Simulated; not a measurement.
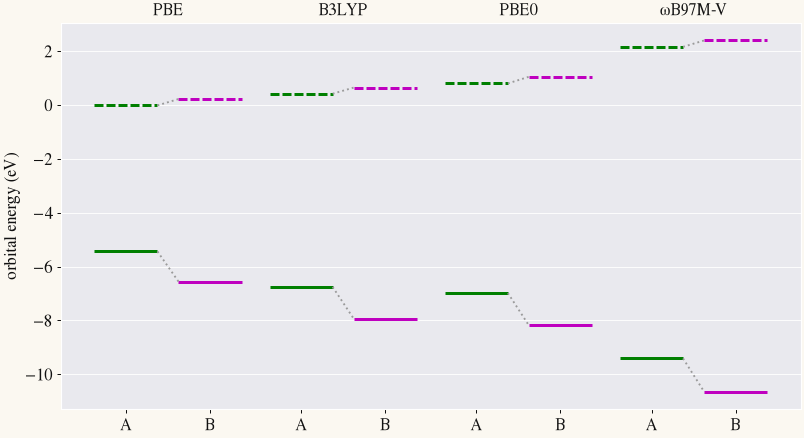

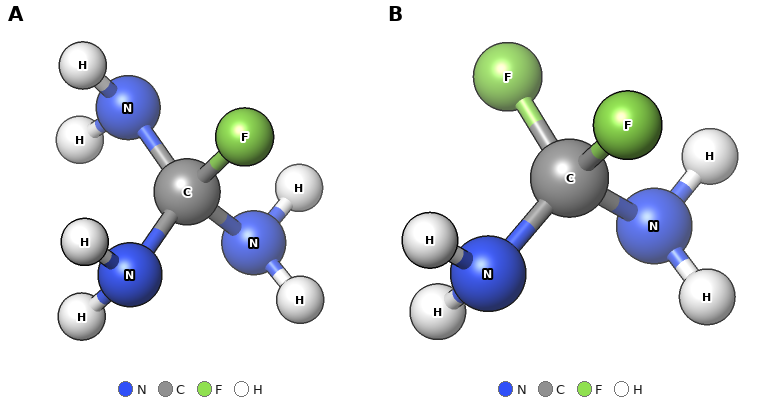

One change: A, CH₆FN₃ (SMILES NC(N)(N)F), becomes B, CH₄F₂N₂ (SMILES NC(N)(F)F). NH₂ on C is replaced by F. HOMO (solid) and LUMO (dashed) computed in def2-TZVPP at PBE0-D4/def2-TZVP geometries, both minima by their frequencies, gas phase. Empty levels above zero depend strongly on the basis.

What does the change do to HOMO and LUMO?

Answer. PBE: the HOMO falls by 1.12 eV, the LUMO rises by 0.24 eV, and the separation goes from 5.42 to 6.78 eV. B3LYP: the HOMO falls by 1.18 eV, the LUMO rises by 0.23 eV, and the separation goes from 7.18 to 8.58 eV. PBE0: the HOMO falls by 1.20 eV, the LUMO rises by 0.25 eV, and the separation goes from 7.78 to 9.23 eV. ωB97M-V: the HOMO falls by 1.23 eV, the LUMO rises by 0.24 eV, and the separation goes from 11.57 to 13.04 eV.

Do the functionals agree on the effect?

Answer. They agree on the direction for both levels; the HOMO shift lies between −1.23 and −1.12 eV and the LUMO shift between 0.23 and 0.25 eV, while the separations themselves differ by up to 6.3 eV between functionals.
